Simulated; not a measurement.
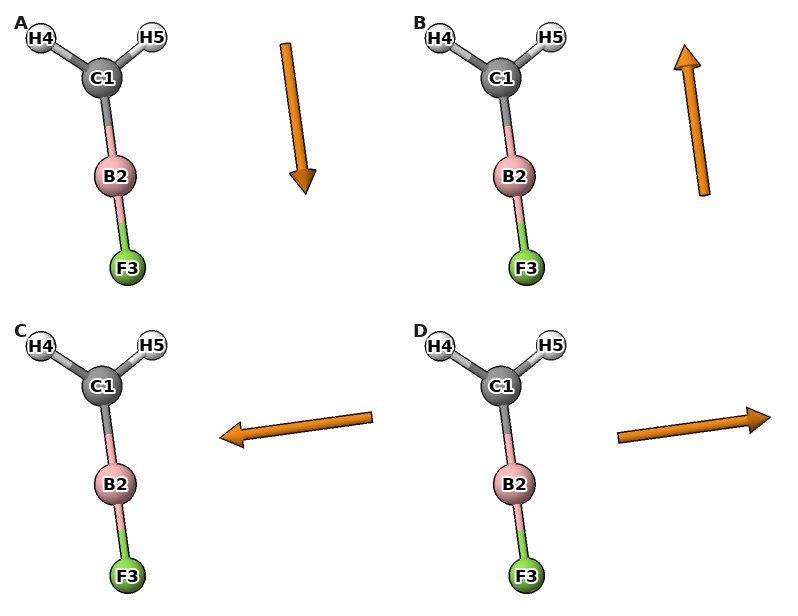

The same molecule four times, each with an arrow. Computed geometry: PBE0-D4/def2-TZVP optimisation. No frequency run is at hand to confirm it as a minimum. Level of theory: RKS PBE0-D4/def2-TZVP.

> Which arrow points along the dipole moment, from the negative to the positive end?

A. The dipole moment is 0.44 D; it points from the side of H4, H5 to the side of F3 (the outermost atoms at the two ends).

Time and hardware: the PBE0-D4/def2-TZVP run behind this (5 atoms in its input) took 3.9 s (wall time) on 2 threads of Intel Xeon Platinum 8488C. The host was shared with other jobs. The program was a development build.
